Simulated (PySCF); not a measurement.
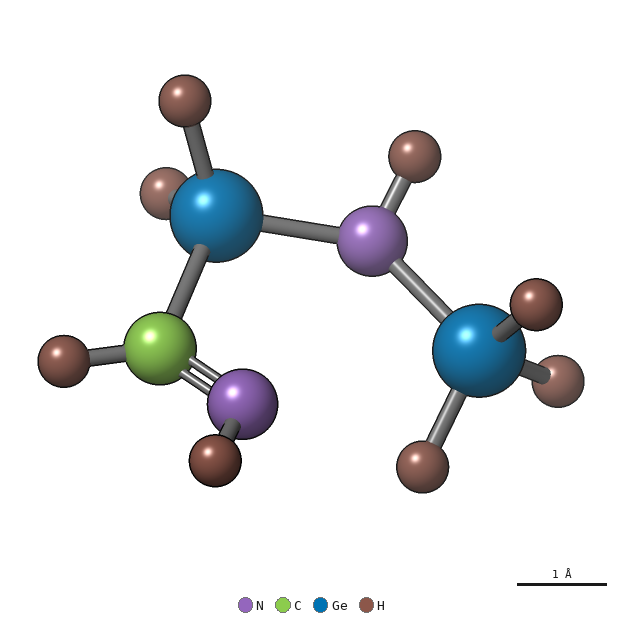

The picture shows a molecular structure as a ball-and-stick model.

Geometry: a frame of a GFN2-xTB molecular-dynamics simulation, not a minimum.

**Give the formula.**

CH8Ge2N2, 13 atoms: 1 carbon, 8 hydrogen, 2 germanium and 2 nitrogen.

**What is its SMILES?**

[H]/N=[CH]/[GeH2][NH][GeH3]

**How many bonds of each kind are drawn?**

5 Ge–H, 2 N–H, 2 Ge–N, 1 C–N, 1 C–Ge, 1 C–H.

**Name functional groups in it.**

Among them: imine.

Time and hardware: the PBE0/pcSseg-1 NMR shielding run behind this (13 atoms in its input) took 55 s of wall time on one thread (processor not recorded).
